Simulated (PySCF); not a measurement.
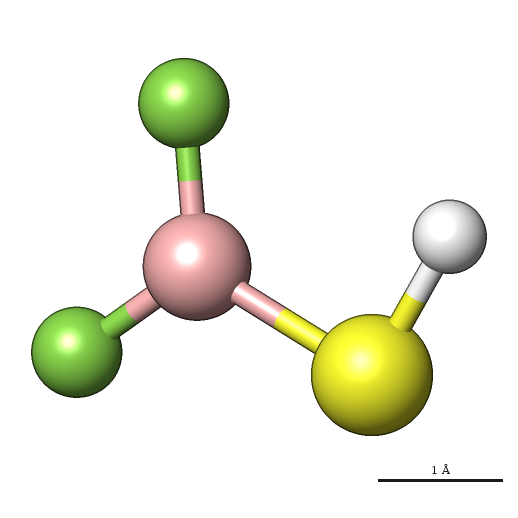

Rendered structure (ball-and-stick style). Colours: boron pink, sulfur yellow, fluorine green, hydrogen white.

The computed structure is the end point of a PBE0-D4/def2-TZVP optimisation. No frequency run is at hand to confirm it as a minimum.

Q: Count the atoms of each element.

A: BF2HS, 5 atoms: 1 boron, 2 fluorine, 1 hydrogen and 1 sulfur.

Q: Count the bonded pairs by element.

A: 2 B–F, 1 B–S, 1 S–H. Sticks follow a distance rule.

The PBE0-D4/def2-TZVP relaxation behind this (5 atoms in its input) needed 11 s of wall time on 4 threads of Intel Xeon 6975P-C. The host was shared with other jobs.
